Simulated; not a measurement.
```sh
dft run in.yaml --threads 2 --pin off --events-out ev --progress --plain --max-ram 4352MiB
```

```yaml
crystal:
  periodic: [false, false, false]
  atoms:
    - {symbol: O, position_ang: [1.851266, -1.215861, 0.933488]}
    - {symbol: C, position_ang: [0.705514, -0.762725, 1.478436]}
    - {symbol: C, position_ang: [-0.271069, -0.087456, 0.888583]}
    - {symbol: Al, position_ang: [-1.001319, 0.685687, -0.530711]}
    - {symbol: H, position_ang: [1.829693, -0.949308, 0.002566]}
    - {symbol: H, position_ang: [-2.189858, 1.487557, -1.175559]}
    - {symbol: H, position_ang: [0.669529, -1.033395, 2.534811]}
basis:
  gaussian: {orbitals: def2-TZVPP}
hamiltonian: {xc: {name: wB97M-V}}
```

Work out the structure from the coordinates.

Formula C₂H₃AlO. The point group is Cs. All atoms lie on one plane. Coordination: 1 O bent; 1 C trigonal planar; 1 C bent; 1 Al bent.

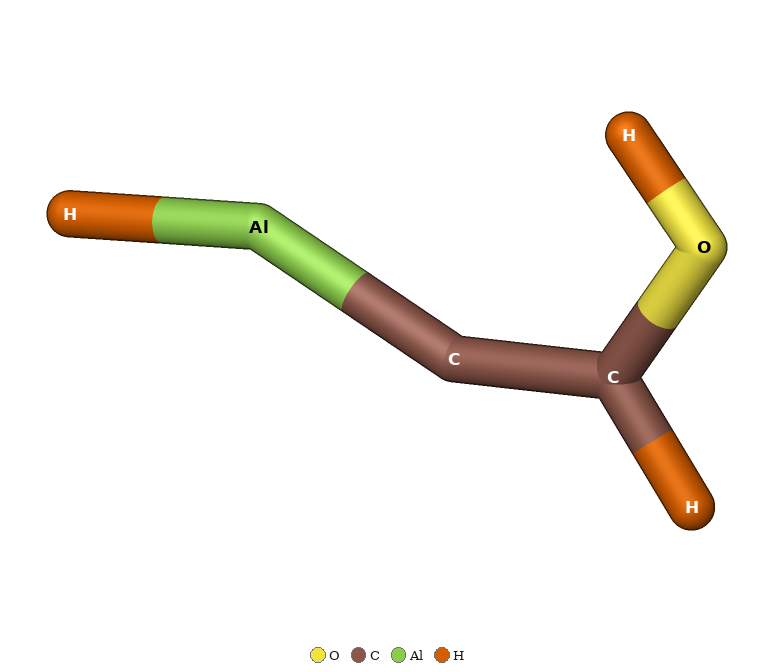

Timing: the wB97M-V/def2-TZVPP run behind this (7 atoms in its input) took 9 s of wall time on 2 threads of Arm Neoverse V1. The host was shared, so the time is rough. The program was a development build.
